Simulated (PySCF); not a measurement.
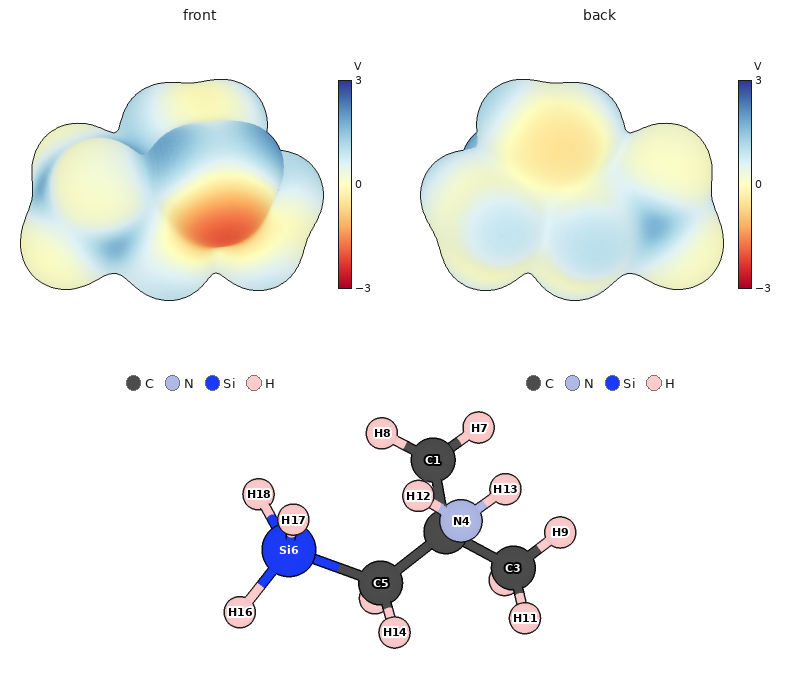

C4H12NSi (doublet). The molecular electrostatic potential painted on the density surface at 0.004 e/bohr³, seen from the front and from behind; the colour scale runs from red (negative) to blue (positive). The bare structure is drawn below in the same view.

Geometry: GFN2-xTB.

These are results of UKS B3LYP, pcH-1 on C H N Si, non-relativistic, mean-field spin-orbit, GIAO in PySCF 2.14.0, density-fitted response routines, not measurements.

```xyz
18

C    -0.5427   -0.4826    1.4336
C    -0.5929    0.0157    0.0426
C    -1.8835   -0.4331   -0.6521
N    -0.6229    1.4971    0.0788
C     0.6208   -0.4067   -0.7959
Si    2.3583   -0.0145   -0.1272
H    -1.4523   -0.5771    1.9984
H     0.3823   -0.4676    1.9782
H    -2.7532   -0.1305   -0.0721
H    -1.8987   -1.5149   -0.7554
H    -1.9502    0.0216   -1.6369
H     0.2015    1.8557    0.5476
H    -1.4406    1.8178    0.5870
H     0.5140    0.0692   -1.7730
H     0.5549   -1.4838   -0.9628
H     3.3133   -0.2824   -1.2043
H     2.4856    1.3878    0.2850
H     2.6973   -0.8654    1.0169
```

**Describe the electrostatic potential map.**

The most negative region (about −1.9 V) lies over N4, the most positive (about +1.9 V) over H13. N4 is a likely acceptor of a hydrogen bond.

Timing: the PySCF run behind this (18 atoms in its input) took 39 s on one thread of AMD EPYC 9R45, with a peak memory of 1 GiB. The host was shared, so the time is rough.
